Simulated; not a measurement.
Al2Sb2: single-point calculation

System: Al2Sb2.
Method: RKS r2SCAN50-d3bjatm/6-311G**.

The geometry comes from this level: r2SCAN-D4/def2-SVP.

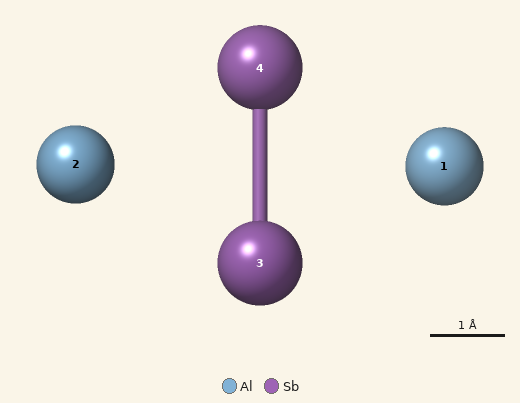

Fig. 1: The structure as given in the input (ball-and-stick view, seen on its broad side; atoms are numbered from 1 in the order of the input). Sticks mark near contacts. Bond lengths as drawn: Sb–Sb 2.67 Å.

**Input file**
```yaml
crystal:
  periodic: [false, false, false]
  atoms:
    - {symbol: Al, position_ang: [0.443841, 2.222386, 1.122583]}
    - {symbol: Al, position_ang: [-0.443368, -2.222292, -1.122948]}
    - {symbol: Sb, position_ang: [1.305881, -0.131462, -0.255691]}
    - {symbol: Sb, position_ang: [-1.306355, 0.131368, 0.256056]}
basis:
  gaussian: {orbitals: "6-311G**", final_grid: {core_spheres: 8, valence_spheres: 7, degree: 23}}
hamiltonian: {xc: {name: r2SCAN50}, dispersion: d3bjatm}
scf: {lower_state_search: full}
output: {forces: true}
```

Hardware: 4 threads of Arm Neoverse V1, 23 GiB of memory available, shared host.

Command:
```bash
dft run in.yaml --threads 4 --pin off --events-out ev --progress --plain --max-ram 4787MiB
```

**The program's output**
```
Error: [file] can't be read: No such file or directory (os error 2)
```

**What the run reported**

| quantity | value |
| --- | --- |
| outcome | refused by the program |

**Diagnosis**

This input holds a deliberate fault: basis. The program refused the input: “[file] can't be read: No such file or directory (os error 2)”

Cost: the run behind this (4 atoms in its input) lasted 0.05 s of wall time on 4 threads of Arm Neoverse V1. The machine was shared, so the time is rough. The program was a development build.
